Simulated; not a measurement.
## Single-point calculation, with input and output: GaO3

System: GaO3 (4 atoms in the cell).
Method: DFT PBE, scalar-relativistic, plane waves, PAW, spin-polarised.

The structure was made by swapping elements on the sites of another compound; it need not be a known phase. It belongs to a series of runs on one base structure; here: ReO3 type (Pm-3m, No. 221). Figures and captions count atoms from 1; the log counts them from 0 in places.

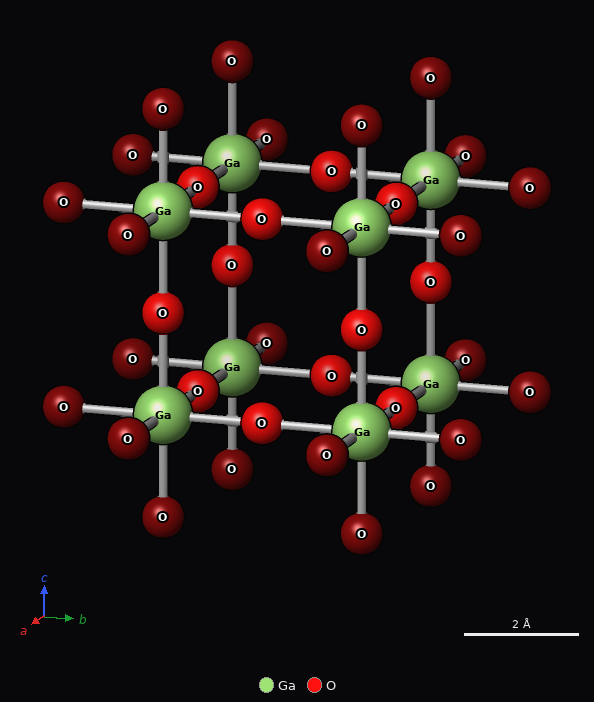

Fig. 1: The structure as given in the input (ball-and-stick view of the cell of the calculation, seen slightly off an axis; neighbours outside the cell are drawn fainter). Near neighbours in the crystal (not all of them lie inside the picture): Ga has 6 O at 1.85 Å; O has 2 Ga at 1.85 Å.

The input
```yaml
crystal:
  lattice:
    - [3.7035538294, 0.0, 0.0]
    - [0.0, 3.7035538294, 0.0]
    - [0.0, 0.0, 3.7035538294]
  atoms:
    - { symbol: Ga, position: [0.0, 0.0, 0.0] }
    - { symbol: O, position: [0.5, 0.0, 0.0], spin: 1.0 }
    - { symbol: O, position: [0.0, 0.5, 0.0], spin: 1.0 }
    - { symbol: O, position: [0.0, 0.0, 0.5], spin: 1.0 }
basis:
  ecutwfc: 420
kpoints:
  mp_grid: { grid: [6, 6, 6] }
hamiltonian:
  xc: pbe
scf:
  occupations: { method: gaussian, width: 0.1 }
  lower_state_search: "off"
output:
  forces: true
  stress: true
  eigenvalues: true
  populations: true
magnetization:
  spin_polarized: true
```

Hardware: 1 thread of Arm Neoverse V1, 24 GiB of memory available, shared host.

Launch command:
```bash
dft run input.yaml --threads 1 --pin off --max-ram 2560MiB --backend cpu --events-out ev --progress --plain --runs-dir out
```

Output
```
Engine: dft, aarch64-unknown-linux-gnu
Pseudopotentials: kind: paw
Pseudopotential: Ga, paw, valence charge 13, recommended cutoff 420 eV (normal), Ga.paw
Pseudopotential: O, paw, valence charge 6, recommended cutoff 420 eV (normal), O.paw
Functional definition: PBE
  parameter kappa = 0.804
  parameter beta = 0.06672455060314922
  exchange = pbe_x(kappa = kappa, mu = beta*pi^2/3)
  correlation = pbe_c(beta = beta)
Crystal: 4 atoms, lattice volume = 50.799 Å³
Basis set: ecut = 420 eV, 1021 PW (Γ), exchange–correlation on 50×50×50 points (8 copies of the dense FFT grid, shifted against one another)
Bands: 21, of which v1, the nominal top of the filled ones, is band 16 counted from 1 (15 counted from 0)
Symmetry: 48 space group operations
Space group: Pm-3m (ITA 221), of the structure as read, at distance tolerance 3.7e-5 Å
Magnetic group: BNS 221.92 (UNI 1594), of the structure as read, at distance tolerance 3.7e-5 Å
k-points: 20 of 216
Non-local potential: Ga, projectors of the file, l = 0: 2, l = 1: 2, l = 2: 3, l = 3: 1
Non-local potential: O, projectors of the file, l = 0: 2, l = 1: 2, l = 2: 1
PAW form: soft (Blöchl's): semilocal exchange-correlation on the pseudo side does not see the compensation charge
PAW one-centre angular grid: Ga, 590 points (default); XC on 64 Gauss nodes
PAW one-centre angular grid: O, 110 points (default); XC on 64 Gauss nodes
Initial density: superposition of atomic densities (chi_scale 0.1, normalization cell, long waves kept (reshape's long-wave potential 0.02 eV rms))
Starting moments: Σ|m| = 3 μB on 3 of 4 sites
Initial wavefunctions: pseudopotential atomic-orbital guess
Functional: x = pbe(κ = 0.804, μ = 0.2195149727645171), c = pbe(β = 0.06672455060314922)
SCF iter   1: F=—  HF=-5478.970278 eV  |F-HF|=—  |Δ(HF+E_count)|=         —  Δρ=5.83e-2 (↑5.10e-2 ↓5.83e-2)  dr2=2.49e0  dr2_m=3.01e-1  M=2.999 μB ∫|m|=3.062 μB  β_m=1.00  ethr=3.10e-3  ⟨swp⟩=5.1  Hψ=3576  notcnv=0
preconditioner: auto → Kerker (q_TF=auto, 2.513 Å⁻¹)  [metal: Δε(μ)=0.043 eV  Ē_g=18.786 eV  σ=0.100 eV  W_gap=0.23  n_scr=18 (ndim 8)  ℏωp=29.0 eV  f_vac=0.136  D(μ)=2.40/eV (n_scr^D=18)]
spin=Collinear: Kerker preconditioning applied to the charge; magnetization (m = ρ↑ − ρ↓) channel mixes plain (no charge-response kernel on spin).
SCF iter   2: F=—  HF=-5478.503019 eV  |F-HF|=—  |Δ(HF+E_count)|=   4.67e-1  Δρ=3.48e-2 (↑3.30e-2 ↓3.48e-2)  dr2=1.37e0  dr2_m=8.63e-3  M=3.000 μB ∫|m|=3.087 μB  β_m=1.00  ethr=3.10e-3  ⟨swp⟩=2.0  Hψ=1890  notcnv=0  defer=27
SCF iter   3: F=—  HF=-5477.950785 eV  |F-HF|=—  |Δ(HF+E_count)|=   5.52e-1  Δρ=1.02e-2 (↑6.47e-3 ↓1.02e-2)  dr2=1.02e-1  dr2_m=7.90e-3  M=3.000 μB ∫|m|=3.084 μB  β_m=1.00  ethr=3.10e-3  ⟨swp⟩=2.4  Hψ=1524  notcnv=0  defer=27
SCF iter   4: F=—  HF=-5477.930455 eV  |F-HF|=—  |Δ(HF+E_count)|=   2.03e-2  Δρ=4.79e-3 (↑4.54e-3 ↓4.79e-3)  dr2=8.17e-2  dr2_m=1.34e-4  M=3.000 μB ∫|m|=3.087 μB  β_m=1.00  ethr=3.28e-4  ⟨swp⟩=2.0  Hψ=1869  notcnv=0  defer=22
SCF iter   5: F=—  HF=-5477.977978 eV  |F-HF|=—  |Δ(HF+E_count)|=   4.75e-2  Δρ=9.17e-3 (↑6.47e-3 ↓9.17e-3)  dr2=4.81e-2  dr2_m=1.83e-3  M=3.000 μB ∫|m|=3.085 μB  β_m=1.00  ethr=2.64e-4  ⟨swp⟩=2.2  Hψ=1675  notcnv=0  defer=22
SCF iter   6: F=—  HF=-5477.950131 eV  |F-HF|=—  |Δ(HF+E_count)|=   2.78e-2  Δρ=2.65e-3 (↑2.65e-3 ↓2.29e-3)  dr2=8.19e-3  dr2_m=5.35e-5  M=3.000 μB ∫|m|=3.086 μB  β_m=1.00  ethr=1.55e-4  ⟨swp⟩=3.0  Hψ=1345  notcnv=0  defer=22
SCF iter   7: F=—  HF=-5477.949079 eV  |F-HF|=—  |Δ(HF+E_count)|=   1.05e-3  Δρ=1.18e-3 (↑1.05e-3 ↓1.18e-3)  dr2=1.38e-3  dr2_m=7.85e-6  M=3.000 μB ∫|m|=3.086 μB  β_m=1.00  ethr=2.64e-5  ⟨swp⟩=2.0  Hψ=1607  notcnv=0  defer=22
SCF iter   8: F=—  HF=-5477.951249 eV  |F-HF|=—  |Δ(HF+E_count)|=   2.17e-3  Δρ=1.13e-3 (↑9.20e-4 ↓1.13e-3)  dr2=9.15e-4  dr2_m=1.03e-5  M=3.000 μB ∫|m|=3.087 μB  β_m=0.30  ethr=4.44e-6  ⟨swp⟩=2.0  Hψ=1262  notcnv=0  defer=22
Mixer restart at iter 8: flushing history
spin-set hold released at iteration 8 (site moments contracting): the magnetisation degrees of freedom join the quasi-Newton model from the next iteration; the mixer history was flushed
SCF iter   9: F=—  HF=-5477.952631 eV  |F-HF|=—  |Δ(HF+E_count)|=   1.38e-3  Δρ=9.41e-4 (↑7.07e-4 ↓9.41e-4)  dr2=6.58e-4  dr2_m=1.14e-5  M=3.000 μB ∫|m|=3.087 μB  β_m=0.65  ethr=2.95e-6  ⟨swp⟩=1.0  Hψ=818  notcnv=0  defer=22
SCF iter  10: F=—  HF=-5477.954784 eV  |F-HF|=—  |Δ(HF+E_count)|=   2.15e-3  Δρ=1.69e-4 (↑1.69e-4 ↓1.61e-4)  dr2=1.24e-4  dr2_m=1.04e-6  M=3.000 μB ∫|m|=3.087 μB  β_m=0.66  ethr=2.12e-6  ⟨swp⟩=2.7  Hψ=1519  notcnv=0  defer=22
SCF iter  11: F=—  HF=-5477.954977 eV  |F-HF|=—  |Δ(HF+E_count)|=   1.93e-4  Δρ=1.22e-4 (↑1.17e-4 ↓1.22e-4)  dr2=7.18e-5  dr2_m=8.67e-8  M=3.000 μB ∫|m|=3.087 μB  β_m=0.80  ethr=3.99e-7  ⟨swp⟩=2.0  Hψ=1181  notcnv=0  defer=22
SCF iter  12: F=—  HF=-5477.955600 eV  |F-HF|=—  |Δ(HF+E_count)|=   6.23e-4  Δρ=7.30e-5 (↑6.92e-5 ↓7.30e-5)  dr2=2.17e-5  dr2_m=7.80e-8  M=3.000 μB ∫|m|=3.087 μB  β_m=0.89  ethr=2.32e-7  ⟨swp⟩=2.6  Hψ=1358  notcnv=0  defer=22
SCF iter  13: F=—  HF=-5477.955643 eV  |F-HF|=—  |Δ(HF+E_count)|=   4.32e-5  Δρ=2.36e-5 (↑2.32e-5 ↓2.36e-5)  dr2=8.35e-7  dr2_m=5.53e-8  M=3.000 μB ∫|m|=3.087 μB  β_m=0.93  ethr=7.02e-8  ⟨swp⟩=2.3  Hψ=1347  notcnv=0  defer=22
iter 14 met the thresholds in force, and the SCF goes on: an eigenvalue changes by 0.71 meV, over its tolerance of 0.50 meV (output.eigenvalues, Limitations)
SCF iter  14: F=-5477.955644 eV  HF=-5477.955644 eV  |F-HF|=8.44e-9  |Δ(HF+E_count)|=   1.08e-6  Δρ=3.90e-6 (↑2.91e-6 ↓3.90e-6)  dr2=1.29e-8  dr2_m=1.32e-9  M=3.000 μB ∫|m|=3.087 μB  β_m=0.96  ethr=3.23e-10  ⟨swp⟩=4.9  Hψ=4103  notcnv=0
SCF iter  15: F=-5477.955644 eV  HF=-5477.955644 eV  |F-HF|=3.35e-9  |Δ(HF+E_count)|=   1.60e-8  Δρ=8.37e-7 (↑8.37e-7 ↓6.10e-7)  dr2=4.79e-10  dr2_m=5.37e-11  M=3.000 μB ∫|m|=3.087 μB  ethr=4.16e-11  ⟨swp⟩=1.4  Hψ=2396  notcnv=0
SCF 1 converged in 15 iterations: F = -5477.955644 eV  dr2 = 4.79e-10
  greatest PAW one-centre occupation: 0.999 electrons in one spin orbital (limit 2), on the Ga atom at site 0 (counted from 0), in its partial waves of l = 2
```

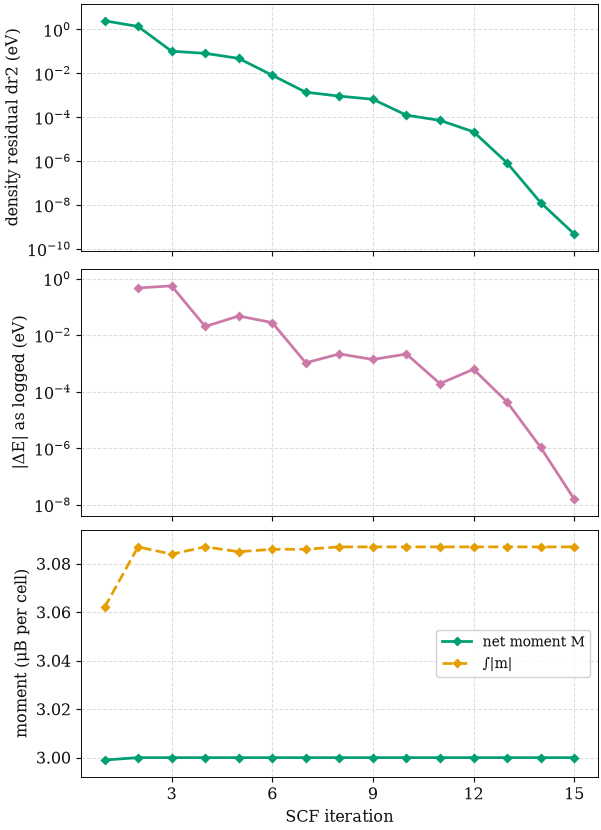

Fig. 2: Convergence of the self-consistent field: density residual dr2, size of the energy change and magnetic moment against the SCF iteration. The residual falls at every step. The net moment stays at 3.0 μB per cell.

```
SCF converged after 15 iterations
an eigenvalue changed by more than its tolerance at an iteration that met the thresholds in force, so the SCF went on 1 time: the last check found none over its tolerance
Magnetization: 3.0000 μB (17.0000 up, 14.0000 down)
Absolute magnetization: 3.0864 μB (∫|ρ↑−ρ↓|, with the PAW one-centre terms)
Spin contamination: 0.0115 ħ² per cell (⟨S²⟩ above its minimum at these occupations)
Per-site moments (μB) at R_I (Å): [(0.011725391342488909, 0.76385797731375), (0.866152595394109, 0.76385797731375), (0.8661525953941092, 0.76385797731375), (0.8661525953941096, 0.76385797731375)]
Free energy (F): -5477.955644 eV
Harris-Foulkes:  -5477.955644 eV  (|F-HF|=3.35e-9)
Internal energy: -5477.946322 eV  (E = F + TS)
E sigma→0 (E₀):  -5477.950983 eV
Entropy (-TS):   -0.009322 eV (-2.330 meV/atom)
Fermi energy:    3.059254 eV
--- Per-component energies (eV) ---
  E_band       = -169.825484
  E_kinetic    = 634.774123
  E_local      = -3637.442811  (includes V_loc(G=0)·N_el)
  E_nonlocal   = 583.058997
  E_hartree    = 1558.794927
  E_xc         = -284.617225
  E_vxc        = -333.094316  (∫ρ·V_xc dr)
  E_paw        = -2472.759791  (= ΣΔE_a)
  E_vpaw       = -534.717998  (= ΣTr[D̂ρ^β])
  E_aug_tail   = 0.007140  (compensation charges beyond the density's cutoff)
  E_ewald      = -1859.761681
  E_smearing   = -0.009322  (= −TS)
  E_closure    = -0.000000  (closes the sum)
  Σ components = -5477.955644   (vs F -5477.955644, Δ=0.00e0)
--- Forces (eV/Å), atoms counted from 1 ---
  atom   1  Ga     0.00000000    -0.00000000    -0.00000000
  atom   2  O      0.00000000    -0.00000000    -0.00000000
  atom   3  O      0.00000000     0.00000000     0.00000000
  atom   4  O      0.00000000     0.00000000     0.00000000
  max |Σ_I F_I| component: 2.15e-29 eV/Å
--- Stress (GPa, compression-positive) ---
       19.933599       0.000000       0.000000
       -0.000000      19.933599       0.000000
        0.000000      -0.000000      19.933599
  P = ⅓ Tr σ = 19.9336 GPa (199.336 kbar)
--- Band table (eV; the first three rows and the last of 40) ---
  k-point 0 ↑: bands = ["-16.5272", "-14.7856", "-14.7856", "-8.9825", "-8.9825", "-8.9825", "-7.8935", "-7.8935", "-2.5451", "-2.5451", "-2.5451", "1.3292", "1.3292", "1.3292", "1.6196", "1.6196", "1.6196", "8.7251", "11.2792", "18.4646", "18.4646"]
  k-point 1 ↑: bands = ["-16.4064", "-14.7968", "-14.7799", "-9.0018", "-9.0018", "-8.9822", "-8.3440", "-7.8925", "-2.4387", "-2.4387", "-2.1507", "1.2604", "1.2742", "1.2742", "1.2779", "1.5709", "1.5709", "9.4013", "11.6969", "17.6170", "18.8807"]
  k-point 2 ↑: bands = ["-16.1298", "-14.8371", "-14.7688", "-9.1426", "-9.0398", "-9.0398", "-8.9815", "-7.8904", "-2.2089", "-2.2089", "-1.3633", "0.5361", "1.0889", "1.0889", "1.1231", "1.5285", "1.5285", "10.9574", "12.7261", "16.2610", "19.6310"]
  k-point 19 ↓: bands = ["-13.1981", "-13.1981", "-13.1981", "-9.6453", "-9.6453", "-9.1190", "-9.1190", "-9.1190", "-5.4763", "0.9268", "0.9268", "0.9268", "3.3705", "3.3705", "4.4303", "4.4303", "4.4303", "13.4195", "15.0646", "15.0646", "15.0646"]
--- Löwdin populations: 4 sites ---
  site symbol       q [e]    m [muB]
     0     Ga     11.9335    -0.0873
     1      O      6.3198     1.0333
     2      O      6.3198     1.0333
     3      O      6.3198     1.0333
  spilling = 0.003455 (of n_electrons = 31.000000)
```

File populations.tsv
```
# site	symbol	l	j	q_up	q_dn
# orbitals = lowdin
# n_electrons = 31.000000
# spilling = 0.003455
0	Ga	0_4S	-	0.321615	0.353142
0	Ga	1_4P	-	0.606414	0.683052
0	Ga	2_3D	-	4.995062	4.974208
1	O	0_2S	-	0.874965	0.864500
1	O	1_2P	-	2.801566	1.778771
2	O	0_2S	-	0.874965	0.864500
2	O	1_2P	-	2.801566	1.778771
3	O	0_2S	-	0.874965	0.864500
3	O	1_2P	-	2.801566	1.778771
```

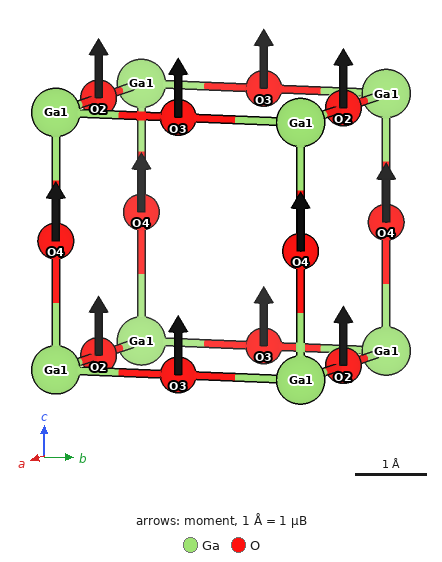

Fig. 3: Magnetic moments of the sites as black arrows (ball-and-stick view of the cell of the calculation, seen slightly off an axis; atoms are numbered from 1 in the order of the input); small moments hardly show. The run is collinear, so the axis drawn is arbitrary. Site moments: all 3 O atoms (0.87 μB). They are counted near the atoms and needn't add up to the moment of the cell.

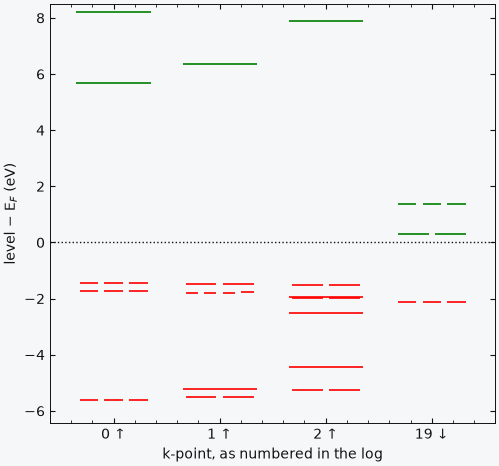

Fig. 4: Kohn–Sham levels near the Fermi level (dotted) at the few k-points that the log prints; levels within 0.02 eV of each other stand side by side. The system is metallic on the full mesh.

Summary

- outcome: converged
- space group (tolerance 0.01 Å): Pm-3m (221)
- electrons treated: 31
- free energy: −5477.9556 eV
- Fermi energy: 3.059 eV
- gap on the k-point mesh: none (metallic)
- net moment of the cell: 3.00 μB
- integrated absolute moment: 3.09 μB
- pressure: 19.93 GPa
- largest force (length of the vector): under 0.001 eV/Å
- wall time: 5.6 s
- peak memory: 0.3 GiB

Notes

The cell is under a pressure of 19.9 GPa at this level, so it is not at its equilibrium volume.
